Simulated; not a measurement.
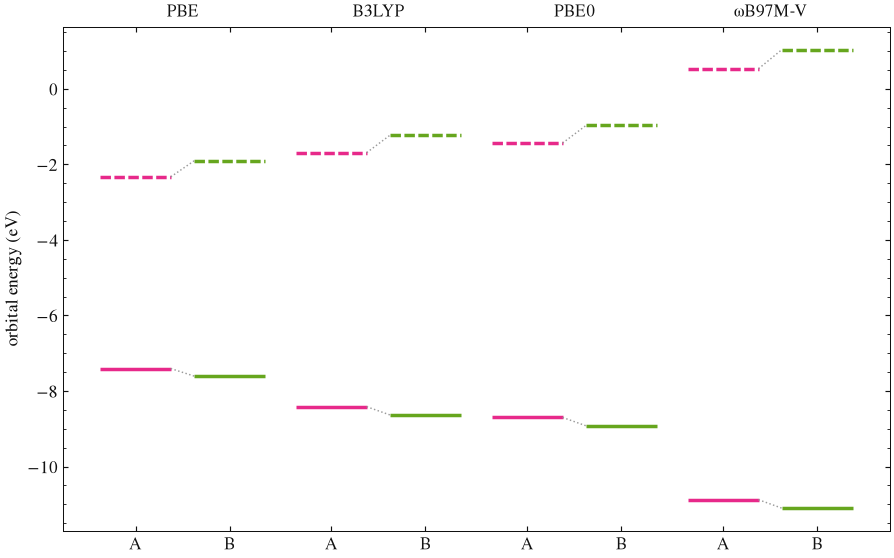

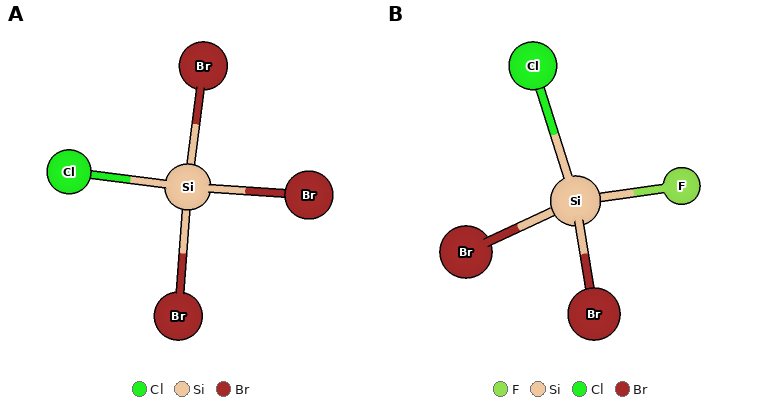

One change: A, SiBr₃Cl (SMILES Cl[Si](Br)(Br)Br), becomes B, SiBr₂ClF (SMILES F[Si](Cl)(Br)Br). Br on Si is replaced by F. HOMO (solid) and LUMO (dashed) computed in def2-TZVPP at PBE0-D4/def2-TZVP geometries, both minima by their frequencies, gas phase. Empty levels above zero depend strongly on the basis.

### What does the change do to HOMO and LUMO?

PBE: the HOMO falls by 0.20 eV, the LUMO rises by 0.43 eV, and the separation goes from 5.07 to 5.70 eV. B3LYP: the HOMO falls by 0.22 eV, the LUMO rises by 0.47 eV, and the separation goes from 6.73 to 7.41 eV. PBE0: the HOMO falls by 0.22 eV, the LUMO rises by 0.47 eV, and the separation goes from 7.26 to 7.95 eV. ωB97M-V: the HOMO falls by 0.23 eV, the LUMO rises by 0.51 eV, and the separation goes from 11.41 to 12.14 eV.

### Do the functionals agree on the effect?

They agree on the direction for both levels; the HOMO shift lies between −0.23 and −0.20 eV and the LUMO shift between 0.43 and 0.51 eV, while the separations themselves differ by up to 6.4 eV between functionals.
